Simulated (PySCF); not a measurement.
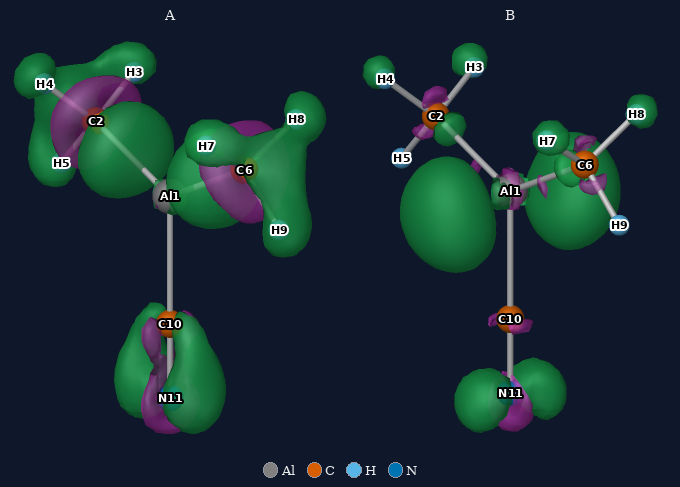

Figure 1: AlMe2(CN) (C₃H₆AlN). The two Fukui functions at ±0.03 e/Å³ (green positive, purple negative).

Level of theory: BP86/6-311G** (PySCF), at a geometry from GFN2-xTB. No frequency check shows the geometry to be a minimum.

Coordinates in Å:

```
Al1     -0.4254    0.0002    0.0000
C2      -1.2196   -1.8182    0.0002
H3      -1.7869   -2.0460   -0.9095
H4      -1.9029   -1.9986    0.8378
H5      -0.4218   -2.5690    0.0716
C6      -1.2176    1.8192   -0.0002
H7      -1.7846    2.0476    0.9095
H8      -1.9007    2.0005   -0.8377
H9      -0.4189    2.5692   -0.0716
C10      1.5615   -0.0017   -0.0005
N11      2.7144   -0.0004    0.0003
```

**Which panel is f⁻ (electron removed) and which f⁺ (electron added)?**

A is f⁻, B is f⁺. f⁻ (Hirshfeld-condensed) is largest on N11 (0.16), Al1 (0.15) and C2 and C6 (0.13 each); the vertical ionisation energy is 10.15 eV (the stability of the cation's solution wasn't checked). f⁺ (Hirshfeld-condensed) is largest on Al1 (0.49); the vertical electron affinity is 0.34 eV (the stability of the anion's solution wasn't checked; the anion's highest orbital has positive energy, so this value and f⁺ depend on the basis).

**What chemical potential and hardness follow from the two energies?**

μ = −(I + A)/2 = −5.24 eV and η = I − A = 9.81 eV.

The PySCF run behind this (11 atoms in its input) took 1.9 min of wall time on one thread of Intel Xeon at 2.7 GHz. The host was shared with other jobs.
